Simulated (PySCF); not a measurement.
Frequency calculation of S₄At (charge −1)

System: S₄At, charge −1.
Method: RKS-based B3LYP, At def2-SVPD with ECP60, S def2-SVPD; non-relativistic Hamiltonian with a scalar-relativistic core potential; density fitting (PySCF 2.14.0).

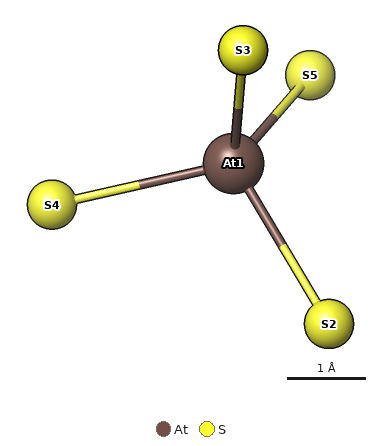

**Figure 1.** The structure (ball-and-stick view, seen at a tilt; atoms are numbered from 1 in the order of the input).

**Key numbers**

- outcome: converged
- total energy: −1854.856227 hartree
- HOMO: −3.08 eV
- LUMO: −1.38 eV
- zero-point energy: 0.004164 hartree
- wavenumbers, lowest and highest: 101 and 316 cm⁻¹
- hardware: 4 threads of Arm Neoverse V2, 24 GiB of memory available, shared host
- wall time: 38 s (CPU time 2 min)
- peak memory: 1.7 GiB

**Input file**
```python
from pyscf import gto, scf, dft
mol = gto.M(atom='''
At     0.000000     0.000000     0.000000
S      1.419740     1.419740    -1.419740
S      1.419740    -1.419740     1.419740
S     -1.419740    -1.419740    -1.419740
S     -1.419740     1.419740     1.419740''',
    basis={'At': 'def2-SVPD', 'S': 'def2-SVPD'},
    ecp={'At': 'def2-SVPD'},
    charge=-1, spin=0)
mf = dft.RKS(mol, xc='B3LYP')
mf.grids.atom_grid = (75, 302)
aux = {'At': 'def2-universal-JKFIT', 'S': 'def2-universal-JKFIT'}
mf = mf.density_fit(auxbasis=aux)
mf.conv_tol = 1e-09
mf.diis_space = 10
mf.max_cycle = 60
mf.verbose = 4
mf.kernel()
```

The script is an equivalent of the set-up of the self-consistent field. The run itself was carried out by a driver, which started from the orbitals of the step before it where there was one and computed the further properties.

Launched with:
```bash
OMP_NUM_THREADS=4 python axn.py task.json out
```

**Log**
```
init E= -1854.85622667684
  HOMO = -0.113175720072619  LUMO = -0.0506009121802364  gap/eV = 1.70275
cycle= 1 E= -1854.85622667667  delta_E= 1.68e-10  |g|= 2.13e-05  |ddm|= 5.19e-05
  HOMO = -0.113173721339314  LUMO = -0.0506000058808951  gap/eV = 1.70272
cycle= 2 E= -1854.85622667547  delta_E= 1.21e-09  |g|= 5.75e-05  |ddm|= 0.000141
  HOMO = -0.113176047945382  LUMO = -0.0506003805882216  gap/eV = 1.70277
cycle= 3 E= -1854.85622667686  delta_E= -1.4e-09  |g|= 2.63e-06  |ddm|= 0.000105
  HOMO = -0.113176169440686  LUMO = -0.0506005025792859  gap/eV = 1.70277
cycle= 4 E= -1854.85622667687  delta_E= -9.09e-13  |g|= 3.33e-07  |ddm|= 4.09e-06
  HOMO = -0.113176223875087  LUMO = -0.0506005492361652  gap/eV = 1.70277
Extra cycle  E= -1854.85622667688  delta_E= -1.18e-11  |g|= 5.21e-07  |ddm|= 1.36e-06
converged SCF energy = -1854.85622667688
```

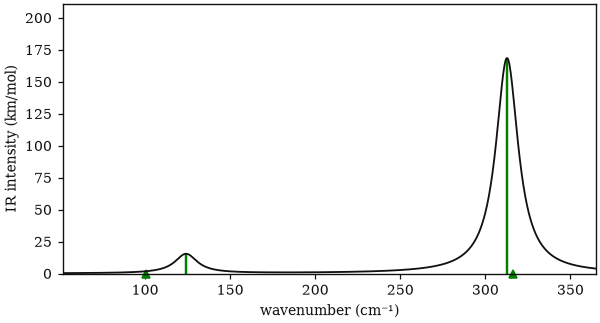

**Figure 2.** Harmonic infrared spectrum, unscaled: sticks (degenerate modes added up, dark ones marked on the axis) with a Lorentzian envelope of 16 cm⁻¹ full width, scaled to the tallest stick. 9 modes from 101 to 316 cm⁻¹, none imaginary. The strongest line is at 313 cm⁻¹ (168 km/mol). All modes, in cm⁻¹ (km/mol): 101 (0.0), 101 (0.0), 124 (5.1), 124 (5.1), 124 (5.1), 313 (56), 313 (56), 313 (56), 316 (0.0).

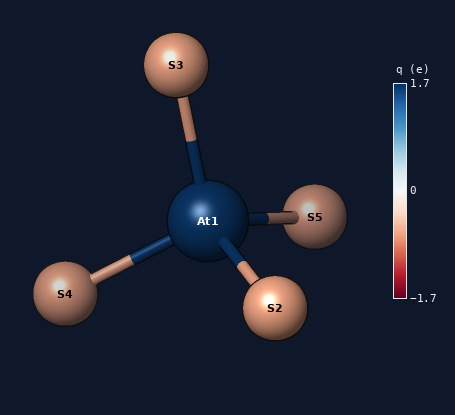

**Figure 3.** Mulliken charges, as the colour of each atom (ball-and-stick view, seen at a tilt; atoms are numbered from 1 in the order of the input). By element: At +1.65 and S −0.66 e.
